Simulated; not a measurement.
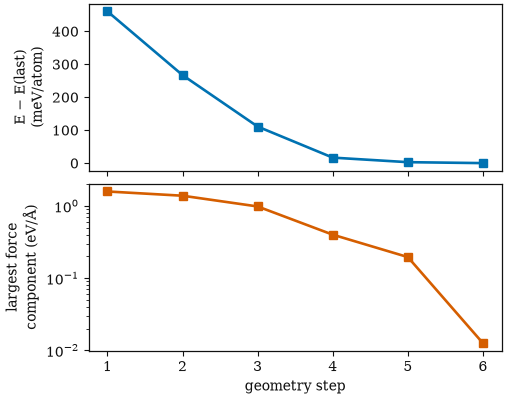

History of a geometry optimisation. The volume is held, while cell shape and atoms may move. A closing SCF on a freshly chosen basis isn't drawn.

The run: CmP$_{2}$ (P-3m1, 3 atoms in the cell), by DFT PBEsol, scalar-relativistic, plane waves, PAW; cutoff 420 eV, 6×6×4 k-mesh, Gaussian smearing of 0.05 eV, collinear spins.

Q: How did the optimisation end?

A: The optimisation met its thresholds at geometry 6, counting the start as the first. The energy fell by about 460 meV/atom from the first step to the last. The largest force component goes from about 1.6 eV/Å at the start to 0.013 eV/Å at the end. The cell changes shape at fixed volume (not drawn): a, b and c change by −1 %, −1 % and +3 %.

The electronic state followed here needn't be the lowest one.

Run time: a run of the PBEsol fixed-volume relaxation behind this (3 atoms in its input) took 19 s of wall time on 4 threads (processor not recorded). The program was a development build.
